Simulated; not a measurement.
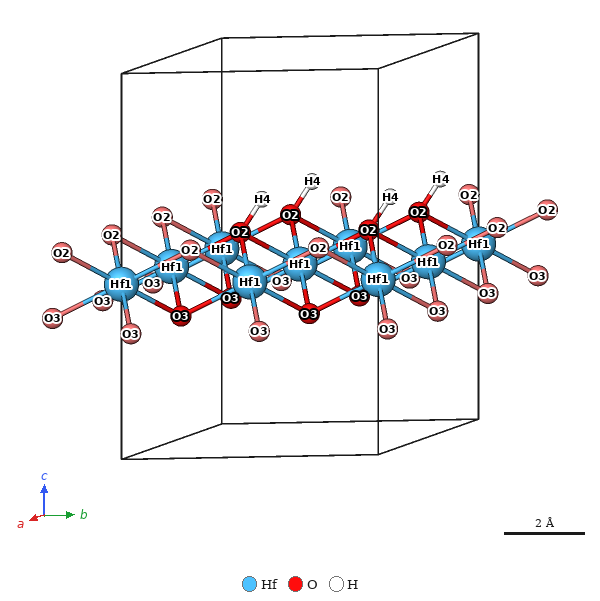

**Figure 1.** The structure as given in the input (ball-and-stick view of the 2 × 2 repeat of the cell, with the vacuum cut short, seen slightly off an axis; neighbours outside the cell are drawn fainter; atoms are numbered from 1 in the order of the input). An atom can appear more than once, as a periodic image.

Geometry relaxation, with input and output: HfHO$_{2}$ (part 1 of 2)

The run: geometry relaxation of HfHO$_{2}$ (slab, 4 atoms in the cell). Method and program: DFT PBE+D3(BJ), scalar-relativistic, plane waves, PAW, PAW set soft_1, spin-polarised.

The input holds or restrains some coordinates. Forces given for the steps count only the free coordinates. Figures and captions count atoms from 1; the log counts them from 0 in places.

The input
```yaml
crystal:
  lattice:
    - [3.2429183255, 0.0, 0.0]
    - [-1.6214591628, 2.8084496523, 0.0]
    - [0.0, 0.0, 17.4470812352]
  atoms:
    - { symbol: Hf, position: [0.0, 0.0, 0.2850643354] }
    - { symbol: O, position: [0.3333333333, 0.6666666667, 0.340863962] }
    - { symbol: O, position: [0.6666666667, 0.3333333333, 0.2292647089] }
    - { symbol: H, position: [0.3333333333, 0.8333333333, 0.3885560648], spin: 1.0 }
basis:
  ecutwfc: 420
kpoints:
  mp_grid: { grid: [9, 9, 1] }
hamiltonian:
  xc: pbe
  pseudopotentials: { kind: paw, paw: { folder: soft_1 } }
  dispersion: d3bj
scf:
  occupations: { method: gaussian, width: 0.05 }
output:
  forces: true
  eigenvalues: true
  populations: true
magnetization:
  spin_polarized: true
relax:
  adjacent_minimum: "off"
  f_tol: 0.025
  max_steps: 16
  constraints: [{ sites: [0, 1, 2] }, { sites: [3], fix: xy }]
efield:
  axis: 3
  dipole_correction: true
  ramp_width: 0.04
```

Run as:
```bash
dft run input.yaml --threads 1 --pin off --max-ram 3072MiB --backend cpu --events-out ev --progress --plain --runs-dir out
```

The program's output
```
Engine: dft, x86_64-unknown-linux-gnu
Pseudopotentials: kind: paw
Pseudopotential: Hf, paw, valence charge 26, recommended cutoff 420 eV (normal), [file]
Pseudopotential: O, paw, valence charge 6, recommended cutoff 420 eV (normal), [file]
Pseudopotential: H, paw, valence charge 1, recommended cutoff 420 eV (normal), [file]
Functional definition: PBE
  parameter kappa = 0.804
  parameter beta = 0.06672455060314922
  exchange = pbe_x(kappa = kappa, mu = beta*pi^2/3)
  correlation = pbe_c(beta = beta)
Crystal: 4 atoms, lattice volume = 158.901 Å³
Basis set: ecut = 420 eV, 3179 PW (Γ), exchange–correlation on 48×48×240 points (8 copies of the dense FFT grid, shifted against one another)
Bands: 24, of which v1, the nominal top of the filled ones, is band 20 counted from 1 (19 counted from 0)
Symmetry: 1 space group operations
k-points: 41 of 81 (time reversal used)
Non-local potential: Hf, projectors of the file, l = 0: 3, l = 1: 2, l = 2: 2, l = 3: 3
Non-local potential: O, projectors of the file, l = 0: 2, l = 1: 2, l = 2: 1
Non-local potential: H, projectors of the file, l = 0: 2, l = 1: 1
PAW form: soft (Blöchl's): semilocal exchange-correlation on the pseudo side does not see the compensation charge
PAW one-centre angular grid: Hf, 590 points (default); XC on 64 Gauss nodes
PAW one-centre angular grid: O, 110 points (default); XC on 64 Gauss nodes
PAW one-centre angular grid: H, 110 points (default); XC on 64 Gauss nodes
Initial density: superposition of atomic densities (neutral atoms: chi_scale 0, normalization atom)
Starting moments: Σ|m| = 1 μB on 1 of 4 sites
Initial wavefunctions: pseudopotential atomic-orbital guess
Functional: x = pbe(κ = 0.804, μ = 0.2195149727645171), c = pbe(β = 0.06672455060314922)
SCF iter   1: F=—  HF=-16878.535982 eV  |F-HF|=—  |Δ(HF+E_count)|=         —  Δρ=4.80e-2 (↑4.61e-2 ↓4.80e-2)  dr2=1.48e1  dr2_m=3.23e-1  M=0.338 μB ∫|m|=0.413 μB  β_m=0.30  ethr=3.10e-3  p=0.000 e·Å  D=1.46e-6 V/Å  ΔV_dip=-0.00 eV  dr2_dipole=6.12e-1  V_vac-E_F(+/−)=4.66/4.66 eV  ⟨swp⟩=6.4  Hψ=9467  notcnv=0
efield: sawtooth ramp at fractional position 0.7889 (placed from the atoms, in the widest stretch of the axis that holds none; the zero of the levels goes with the place), width 0.0400; the density the first Hamiltonian is built on has a dipole p = 0.000 e·Å; the dipole correction subtracts the counter field D = 1.46e-6 V/Å, which shifts the + side's vacuum level by -0.00 eV against the − side's; the planar-averaged density in the ramp window peaks in size at 6.9e-6 e/Å³
preconditioner: auto → LDOS  [metal: Δε(μ)=0.026 eV  Ē_g=15.133 eV  σ=0.050 eV  W_gap=0.28  n_scr=10 (ndim 8)  ℏωp=16.4 eV  f_vac=0.693  D(μ)=2.95/eV (n_scr^D=10)]
spin=Collinear: LDOS preconditioning applied to the charge; magnetization (m = ρ↑ − ρ↓) channel mixes plain (no charge-response kernel on spin).
SCF iter   2: F=—  HF=-16877.006719 eV  |F-HF|=—  |Δ(HF+E_count)|=    1.53e0  Δρ=3.38e-2 (↑3.31e-2 ↓3.38e-2)  dr2=8.22e0  dr2_m=1.72e-1  M=0.396 μB ∫|m|=0.431 μB  β_m=0.30  ethr=3.10e-3  p=-0.016 e·Å  D=-1.79e-2 V/Å  ΔV_dip=0.31 eV  dr2_dipole=4.43e-1  V_vac-E_F(+/−)=4.30/3.99 eV  ⟨swp⟩=2.4  Hψ=3885  notcnv=0  defer=21  κ⁻¹=1.0e0(r=1)
SCF iter   3: F=—  HF=-16875.160807 eV  |F-HF|=—  |Δ(HF+E_count)|=    1.85e0  Δρ=1.49e-2 (↑1.44e-2 ↓1.49e-2)  dr2=6.96e-1  dr2_m=9.05e-2  M=0.349 μB ∫|m|=0.375 μB  β_m=0.30  ethr=3.10e-3  p=-0.029 e·Å  D=-3.32e-2 V/Å  ΔV_dip=0.58 eV  dr2_dipole=7.35e-2  V_vac-E_F(+/−)=3.31/2.73 eV  ⟨swp⟩=4.1  Hψ=4878  notcnv=0  defer=20  κ⁻¹=3.9e-3(r=2)
SCF iter   4: F=—  HF=-16875.198859 eV  |F-HF|=—  |Δ(HF+E_count)|=   3.81e-2  Δρ=7.09e-3 (↑7.09e-3 ↓6.94e-3)  dr2=9.88e-2  dr2_m=4.89e-2  M=0.360 μB ∫|m|=0.377 μB  β_m=0.30  ethr=1.78e-3  p=0.015 e·Å  D=1.76e-2 V/Å  ΔV_dip=-0.31 eV  dr2_dipole=5.79e-3  V_vac-E_F(+/−)=3.00/3.31 eV  ⟨swp⟩=2.5  Hψ=3567  notcnv=0  defer=12  κ⁻¹=5.8e-4(r=3)
SCF iter   5: F=—  HF=-16875.254156 eV  |F-HF|=—  |Δ(HF+E_count)|=   5.53e-2  Δρ=5.03e-3 (↑5.03e-3 ↓4.92e-3)  dr2=3.44e-2  dr2_m=2.81e-2  M=0.351 μB ∫|m|=0.362 μB  β_m=0.30  ethr=2.53e-4  p=0.030 e·Å  D=3.43e-2 V/Å  ΔV_dip=-0.60 eV  dr2_dipole=1.12e-3  V_vac-E_F(+/−)=2.91/3.51 eV  ⟨swp⟩=4.1  Hψ=3528  notcnv=0  defer=14  κ⁻¹=4.7e-4(r=4)
SCF iter   6: F=—  HF=-16875.287318 eV  |F-HF|=—  |Δ(HF+E_count)|=   3.32e-2  Δρ=3.69e-3 (↑3.46e-3 ↓3.69e-3)  dr2=1.06e-2  dr2_m=1.64e-2  M=0.364 μB ∫|m|=0.371 μB  β_m=0.30  ethr=8.83e-5  p=0.034 e·Å  D=3.86e-2 V/Å  ΔV_dip=-0.67 eV  dr2_dipole=1.93e-5  V_vac-E_F(+/−)=3.03/3.70 eV  ⟨swp⟩=2.9  Hψ=3424  notcnv=0  defer=14  κ⁻¹=4.2e-4(r=5)
SCF iter   7: F=—  HF=-16875.303049 eV  |F-HF|=—  |Δ(HF+E_count)|=   1.57e-2  Δρ=2.77e-3 (↑2.49e-3 ↓2.77e-3)  dr2=1.41e-3  dr2_m=9.79e-3  M=0.374 μB ∫|m|=0.379 μB  β_m=1.20  ethr=2.72e-5  p=0.042 e·Å  D=4.81e-2 V/Å  ΔV_dip=-0.84 eV  dr2_dipole=1.98e-4  V_vac-E_F(+/−)=3.05/3.89 eV  ⟨swp⟩=3.0  Hψ=3479  notcnv=0  defer=15
Mixer restart at iter 7: flushing history
spin-set hold released at iteration 7 (site moments contracting): the magnetisation degrees of freedom join the quasi-Newton model from the next iteration; the mixer history was flushed
SCF iter   8: F=—  HF=-16875.321473 eV  |F-HF|=—  |Δ(HF+E_count)|=   1.84e-2  Δρ=9.66e-4 (↑7.55e-4 ↓9.66e-4)  dr2=1.25e-3  dr2_m=8.74e-4  M=0.421 μB ∫|m|=0.422 μB  β_m=0.32  ethr=3.62e-6  p=0.042 e·Å  D=4.77e-2 V/Å  ΔV_dip=-0.83 eV  dr2_dipole=1.93e-4  V_vac-E_F(+/−)=3.07/3.90 eV  ⟨swp⟩=3.2  Hψ=4796  notcnv=0  defer=15
density mixer auto → msr1: a metal under ldos (density of states about μ 1.11 of a free-electron gas's, 10 screened modes)
SCF iter   9: F=—  HF=-16875.323174 eV  |F-HF|=—  |Δ(HF+E_count)|=   1.70e-3  Δρ=8.56e-4 (↑7.10e-4 ↓8.56e-4)  dr2=6.57e-4  dr2_m=7.71e-4  M=0.440 μB ∫|m|=0.441 μB  β_m=0.66  ethr=3.21e-6  p=0.042 e·Å  D=4.74e-2 V/Å  ΔV_dip=-0.83 eV  dr2_dipole=8.39e-5  V_vac-E_F(+/−)=3.07/3.90 eV  ⟨swp⟩=1.7  Hψ=2300  notcnv=0  defer=13
SCF iter  10: F=—  HF=-16875.328399 eV  |F-HF|=—  |Δ(HF+E_count)|=   5.22e-3  Δρ=9.63e-4 (↑9.63e-4 ↓6.62e-4)  dr2=1.09e-3  dr2_m=8.17e-4  M=0.566 μB ∫|m|=0.568 μB  β_m=0.63  ethr=1.68e-6  p=0.042 e·Å  D=4.73e-2 V/Å  ΔV_dip=-0.82 eV  dr2_dipole=1.59e-4  V_vac-E_F(+/−)=3.09/3.92 eV  ⟨swp⟩=2.8  Hψ=4070  notcnv=0  defer=13
SCF iter  11: F=-16875.335248 eV  HF=-16875.334331 eV  |F-HF|=9.17e-4  |Δ(HF+E_count)|=   5.93e-3  Δρ=1.03e-3 (↑1.03e-3 ↓7.41e-4)  dr2=1.71e-3  dr2_m=7.98e-4  M=0.711 μB ∫|m|=0.713 μB  β_m=0.92  ethr=1.68e-6  p=0.044 e·Å  D=5.02e-2 V/Å  ΔV_dip=-0.88 eV  dr2_dipole=3.73e-5  V_vac-E_F(+/−)=3.09/3.96 eV  ⟨swp⟩=2.7  Hψ=4049  notcnv=0  defer=13
SCF iter  12: F=-16875.335795 eV  HF=-16875.335553 eV  |F-HF|=2.43e-4  |Δ(HF+E_count)|=   1.22e-3  Δρ=9.11e-4 (↑9.11e-4 ↓5.62e-4)  dr2=1.27e-3  dr2_m=6.10e-4  M=0.729 μB ∫|m|=0.731 μB  β_m=0.20  ethr=1.68e-6  p=0.044 e·Å  D=5.06e-2 V/Å  ΔV_dip=-0.88 eV  dr2_dipole=1.04e-4  V_vac-E_F(+/−)=3.08/3.96 eV  ⟨swp⟩=2.1  Hψ=3779  notcnv=0  defer=14
SCF iter  13: F=-16875.336951 eV  HF=-16875.336631 eV  |F-HF|=3.20e-4  |Δ(HF+E_count)|=   1.08e-3  Δρ=5.97e-4 (↑5.97e-4 ↓4.70e-4)  dr2=5.05e-4  dr2_m=3.20e-4  M=0.756 μB ∫|m|=0.759 μB  β_m=0.35  ethr=1.68e-6  p=0.045 e·Å  D=5.14e-2 V/Å  ΔV_dip=-0.90 eV  dr2_dipole=4.15e-5  V_vac-E_F(+/−)=3.06/3.96 eV  ⟨swp⟩=2.1  Hψ=3757  notcnv=0  defer=13
SCF iter  14: F=-16875.337113 eV  HF=-16875.336159 eV  |F-HF|=9.54e-4  |Δ(HF+E_count)|=   4.72e-4  Δρ=7.45e-4 (↑7.45e-4 ↓7.25e-4)  dr2=5.17e-4  dr2_m=5.91e-4  M=0.834 μB ∫|m|=0.840 μB  β_m=0.35  ethr=1.30e-6  p=0.048 e·Å  D=5.46e-2 V/Å  ΔV_dip=-0.95 eV  dr2_dipole=7.89e-6  V_vac-E_F(+/−)=3.06/4.01 eV  ⟨swp⟩=3.2  Hψ=4719  notcnv=0  defer=14
SCF iter  15: F=-16875.337687 eV  HF=-16875.337645 eV  |F-HF|=4.25e-5  |Δ(HF+E_count)|=   1.49e-3  Δρ=2.23e-4 (↑2.23e-4 ↓1.87e-4)  dr2=1.41e-4  dr2_m=2.54e-5  M=0.797 μB ∫|m|=0.801 μB  β_m=0.66  ethr=1.30e-6  p=0.047 e·Å  D=5.31e-2 V/Å  ΔV_dip=-0.93 eV  dr2_dipole=4.04e-6  V_vac-E_F(+/−)=3.06/3.98 eV  ⟨swp⟩=2.5  Hψ=4071  notcnv=0  defer=19
SCF iter  16: F=-16875.336893 eV  HF=-16875.336727 eV  |F-HF|=1.66e-4  |Δ(HF+E_count)|=   9.17e-4  Δρ=5.72e-4 (↑5.72e-4 ↓4.07e-4)  dr2=4.37e-4  dr2_m=3.00e-4  M=0.754 μB ∫|m|=0.757 μB  β_m=0.66  ethr=3.61e-7  p=0.045 e·Å  D=5.13e-2 V/Å  ΔV_dip=-0.89 eV  dr2_dipole=7.29e-5  V_vac-E_F(+/−)=3.06/3.95 eV  ⟨swp⟩=3.1  Hψ=4255  notcnv=0  defer=21  recentre
SCF iter  17: F=-16875.337741 eV  HF=-16875.337728 eV  |F-HF|=1.37e-5  |Δ(HF+E_count)|=   1.00e-3  Δρ=1.09e-4 (↑1.09e-4 ↓8.67e-5)  dr2=3.25e-5  dr2_m=5.64e-6  M=0.800 μB ∫|m|=0.804 μB  β_m=0.83  ethr=3.61e-7  p=0.047 e·Å  D=5.31e-2 V/Å  ΔV_dip=-0.93 eV  dr2_dipole=6.49e-7  V_vac-E_F(+/−)=3.05/3.98 eV  ⟨swp⟩=3.0  Hψ=3897  notcnv=0  defer=21
SCF iter  18: F=-16875.337753 eV  HF=-16875.337755 eV  |F-HF|=2.14e-6  |Δ(HF+E_count)|=   2.77e-5  Δρ=2.98e-5 (↑2.98e-5 ↓2.38e-5)  dr2=3.50e-6  dr2_m=2.59e-7  M=0.802 μB ∫|m|=0.807 μB  β_m=0.68  ethr=4.01e-8  p=0.047 e·Å  D=5.31e-2 V/Å  ΔV_dip=-0.93 eV  dr2_dipole=1.02e-9  V_vac-E_F(+/−)=3.05/3.97 eV  ⟨swp⟩=11.4  Hψ=12411  notcnv=0
SCF iter  19: F=-16875.337756 eV  HF=-16875.337756 eV  |F-HF|=4.33e-7  |Δ(HF+E_count)|=   6.30e-7  Δρ=1.16e-5 (↑1.16e-5 ↓9.48e-6)  dr2=3.32e-7  dr2_m=9.25e-8  M=0.803 μB ∫|m|=0.807 μB  β_m=0.70  ethr=8.98e-9  p=0.047 e·Å  D=5.31e-2 V/Å  ΔV_dip=-0.93 eV  dr2_dipole=6.85e-9  V_vac-E_F(+/−)=3.05/3.97 eV  ⟨swp⟩=7.3  Hψ=9153  notcnv=0
SCF iter  20: F=-16875.337757 eV  HF=-16875.337757 eV  |F-HF|=2.28e-8  |Δ(HF+E_count)|=   5.56e-7  Δρ=5.86e-6 (↑5.66e-6 ↓5.86e-6)  dr2=2.22e-7  dr2_m=2.47e-8  M=0.803 μB ∫|m|=0.807 μB  ethr=8.52e-10  p=0.047 e·Å  D=5.30e-2 V/Å  ΔV_dip=-0.93 eV  dr2_dipole=2.44e-8  V_vac-E_F(+/−)=3.05/3.97 eV  ⟨swp⟩=5.1  Hψ=6896  notcnv=0
at 1 of the mixer's solves, the last at iteration 10, it left a direction of its history that read negative out of its fit and stepped the other way along it
SCF 1 converged in 20 iterations: F = -16875.337757 eV  dr2 = 2.22e-7
  greatest PAW one-centre occupation: 0.999 electrons in one spin orbital (limit 2), on the Hf atom at site 0 (counted from 0), in its partial waves of l = 0
relax step   1: F+E_penalty+E_count = -16875.33775658 eV  Δ(F+E_penalty+E_count) = +0.000e0 eV  max|allowed force component| = 9.393e-1 eV/Å  Δτ_max = 0.0000 Å  (20 SCF iters, dr2 threshold 1.56e-5 eV, accepted)
Initial density: handed on by an earlier stage of this run
Starting moments: Σ|m| = 1 μB on 1 of 4 sites; this step starts from the density that it was given
Initial wavefunctions: those handed on with the density
iter 1 solved again at ethr=5.51e-6 eV; its pass at ethr=3.10e-3 eV (dr2=2.15e-3 eV) is discarded
SCF iter   1: F=—  HF=-16875.350794 eV  |F-HF|=—  |Δ(HF+E_count)|=         —  Δρ=1.20e-3 (↑7.39e-4 ↓1.20e-3)  dr2=2.05e-3  dr2_m=6.99e-4  M=0.802 μB ∫|m|=0.806 μB  β_m=1.20  ethr=5.51e-6  p=0.047 e·Å  D=5.30e-2 V/Å  ΔV_dip=-0.93 eV  dr2_dipole=1.49e-4  V_vac-E_F(+/−)=3.05/3.97 eV  ⟨swp⟩=2.0  Hψ=7310  notcnv=0  defer=28
efield: sawtooth ramp at fractional position 0.7889 (handed on by an earlier solve), width 0.0400; the density the first Hamiltonian is built on has a dipole p = 0.047 e·Å; the dipole correction subtracts the counter field D = 5.30e-2 V/Å, which shifts the + side's vacuum level by -0.93 eV against the − side's; the planar-averaged density in the ramp window peaks in size at 9.3e-6 e/Å³
preconditioner: auto → LDOS  [metal: Δε(μ)=0.005 eV  Ē_g=14.288 eV  σ=0.050 eV  W_gap=0.06  n_scr=10 (ndim 8)  ℏωp=16.4 eV  f_vac=0.704  D(μ)=2.34/eV (n_scr^D=8)]
spin=Collinear: LDOS preconditioning applied to the charge; magnetization (m = ρ↑ − ρ↓) channel mixes plain (no charge-response kernel on spin).
SCF iter   2: F=—  HF=-16875.352308 eV  |F-HF|=—  |Δ(HF+E_count)|=   1.51e-3  Δρ=5.25e-4 (↑5.25e-4 ↓5.03e-4)  dr2=1.22e-3  dr2_m=1.17e-5  M=0.795 μB ∫|m|=0.799 μB  β_m=0.33  ethr=5.27e-6  p=0.046 e·Å  D=5.23e-2 V/Å  ΔV_dip=-0.91 eV  dr2_dipole=1.13e-4  V_vac-E_F(+/−)=3.05/3.96 eV  ⟨swp⟩=2.1  Hψ=3452  notcnv=0  defer=28
density mixer auto → msr1: a metal under ldos (density of states about μ 0.95 of a free-electron gas's, 10 screened modes)
SCF iter   3: F=—  HF=-16875.352128 eV  |F-HF|=—  |Δ(HF+E_count)|=   1.80e-4  Δρ=3.99e-4 (↑3.99e-4 ↓3.07e-4)  dr2=5.90e-4  dr2_m=4.67e-5  M=0.793 μB ∫|m|=0.797 μB  β_m=0.66  ethr=3.13e-6  p=0.045 e·Å  D=5.15e-2 V/Å  ΔV_dip=-0.90 eV  dr2_dipole=6.71e-5  V_vac-E_F(+/−)=3.06/3.96 eV  ⟨swp⟩=1.5  Hψ=2071  notcnv=0  defer=28
iter 4 did not close the SCF: its close was put off for a magnetic moment that had not settled (scf_convergence_deferred on its scf_iter line)
SCF iter   4: F=-16875.352203 eV  HF=-16875.352196 eV  |F-HF|=6.72e-6  |Δ(HF+E_count)|=   6.83e-5  Δρ=6.52e-5 (↑5.80e-5 ↓6.52e-5)  dr2=4.19e-5  dr2_m=8.59e-7  M=0.791 μB ∫|m|=0.795 μB  β_m=0.81  ethr=1.41e-7  p=0.044 e·Å  D=5.01e-2 V/Å  ΔV_dip=-0.87 eV  dr2_dipole=5.60e-6  V_vac-E_F(+/−)=3.09/3.96 eV  ⟨swp⟩=8.5  Hψ=11408  notcnv=0
iter 5 did not close the SCF: its close was put off for a magnetic moment that had not settled (scf_convergence_deferred on its scf_iter line)
SCF iter   5: F=-16875.352234 eV  HF=-16875.352229 eV  |F-HF|=4.82e-6  |Δ(HF+E_count)|=   3.30e-5  Δρ=2.66e-5 (↑1.96e-5 ↓2.66e-5)  dr2=2.77e-6  dr2_m=1.23e-7  M=0.790 μB ∫|m|=0.794 μB  β_m=0.83  ethr=1.07e-7  p=0.044 e·Å  D=4.98e-2 V/Å  ΔV_dip=-0.87 eV  dr2_dipole=4.45e-10  V_vac-E_F(+/−)=3.09/3.96 eV  ⟨swp⟩=6.2  Hψ=8766  notcnv=0
SCF iter   6: F=-16875.352236 eV  HF=-16875.352235 eV  |F-HF|=8.58e-7  |Δ(HF+E_count)|=   5.34e-6  Δρ=1.09e-5 (↑8.51e-6 ↓1.09e-5)  dr2=4.40e-7  dr2_m=1.72e-8  M=0.790 μB ∫|m|=0.794 μB  ethr=7.10e-9  p=0.044 e·Å  D=4.99e-2 V/Å  ΔV_dip=-0.87 eV  dr2_dipole=7.37e-10  V_vac-E_F(+/−)=3.09/3.96 eV  ⟨swp⟩=3.3  Hψ=7228  notcnv=0
SCF 2 converged in 6 iterations: F = -16875.352236 eV  dr2 = 4.40e-7
relax step   2: F+E_penalty+E_count = -16875.35223561 eV  Δ(F+E_penalty+E_count) = -1.448e-2 eV  max|allowed force component| = 4.565e-1 eV/Å  Δτ_max = 0.0209 Å  (6 SCF iters, dr2 threshold 5.51e-5 eV, accepted)
```

The PBE+D3(BJ) relaxation behind this (4 atoms in its input) took 92 s (wall time) on one thread of Intel Xeon 6975P-C (Granite Rapids), with a peak memory of 0.61 GiB. The host was shared, so the time is rough. The program was a development build.
